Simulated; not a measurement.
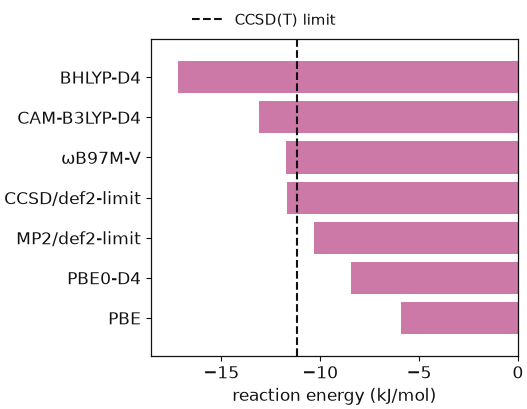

Electronic reaction energy of GeNH₃ ([NH2][GeH]) [singlet] + SiH₄O (O[SiH3]) → GeSiH₄O ([SiH3][O][GeH]) [singlet] + NH₃ (N) (SMILES in brackets) at several levels (functionals in def2-TZVPP unless a basis is named), isolated molecules at PBE0-D4 triple-zeta geometries, minima by their frequencies, no zero-point or thermal terms. The line is frozen-core CCSD(T) at the basis limit (MP2 extrapolated from triple and quadruple zeta, plus CCSD(T) less MP2 in a smaller set). No dispersion term is added to PBE.

**What do zero-point energy and temperature add?**

Zero-point change −2.2 kJ/mol; at 298.15 K and 1 bar the CCSD(T) limit plus thermal terms gives an enthalpy of reaction of −10.5 and a free energy of −9.0 kJ/mol (harmonic PBE0-D4 modes, ideal gas).

**What range do the values span, the line included?**

From −17.2 kJ/mol (BHLYP-D4) to −5.9 kJ/mol (PBE).

Caveats: no scalar relativity up to krypton; outer-core shells are correlated without core-valence functions, which makes the correlated values less sure.
